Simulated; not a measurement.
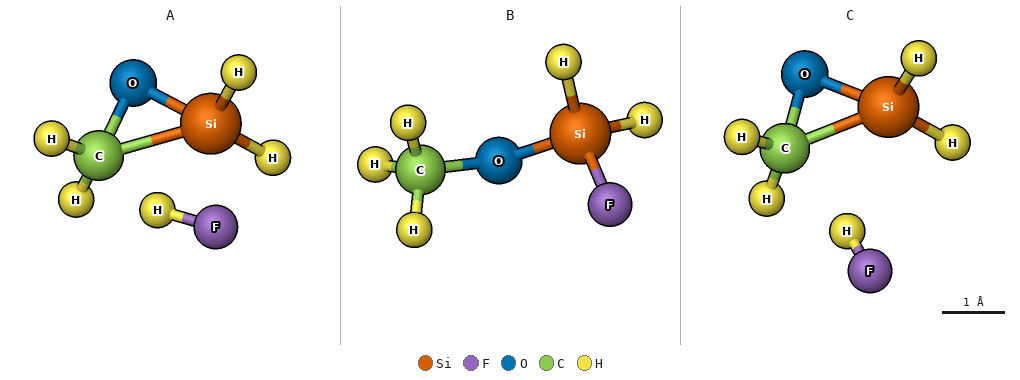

Three geometries of CH$_{5}$FOSi: a saddle point and the two minima that it joins, in shuffled order. A ball-and-stick model, seen at a tilt. Sticks join atoms that are closer than about 1.2 times the sum of their covalent radii (a little more with hydrogen).

Stationary points at PBE0-D4/def2-TZVP, single-point energies with CCSD(T)/CBS, CCSD(T), BLYP-D4 (def2-TZVPP where no basis is named). The energies are electronic, without zero-point or thermal terms, and both ends are the minima reached downhill from the saddle, with any fragments still in contact. CCSD(T)/CBS stands for a frozen-core estimate: MP2 correlation extrapolated from def2-TZVPP and def2-QZVPP, CCSD(T) minus MP2 from the smaller set.

**Identify the saddle point and describe the reaction.**

Frame A is the saddle point. Counted by bonded pieces, B holds CH₅FOSi and C holds CH₄OSi + HF. From B over the saddle to C, bonds form: C–Si (2.70 → 1.92 → 1.83 Å), F–H (3.32 → 1.10 → 0.93 Å). Bonds break: F–Si (1.60 → 2.07 → 3.23 Å), C–H (1.09 → 1.59 → 2.10 Å). The saddle has one imaginary mode, 821i cm⁻¹. With CCSD(T)/CBS the barrier is 376.6 kJ/mol from B and 51.9 kJ/mol from C, and C lies 324.7 kJ/mol above B. By Pauling bond orders of the changing bonds the saddle lies closer to C, the higher end, as Hammond's postulate suggests.

| level | barrier from B (kJ/mol) | barrier from C (kJ/mol) | C less B (kJ/mol) |
| --- | --- | --- | --- |
| CCSD(T)/CBS | 376.6 | 51.9 | 324.7 |
| CCSD(T) | 378.3 | 53.8 | 324.5 |
| BLYP-D4 | 351.9 | 43.1 | 308.8 |

Against CCSD(T)/CBS, CCSD(T) comes closest on the barrier from B (+1.7 kJ/mol) and BLYP-D4 misses most (−24.7 kJ/mol).

Wall-clock times with 9 atoms in the input, where recorded: BLYP-D4/def2-TZVPP (3 runs), 1.2 to 1.3 s each; CCSD(T)/def2-TZVPP (3 runs), 43 to 44 s each; PBE0-D4/def2-TZVP vibrational analysis (3 runs), 58 to 63 s each. They ran on 4 threads of Arm Neoverse V1. Launch command: `dft run in.yaml --threads 4 --pin off --events-out ev --progress --plain --max-ram 9574MiB`. Each time covers all that its run computed. The hosts were shared with other jobs. The program was a development build.
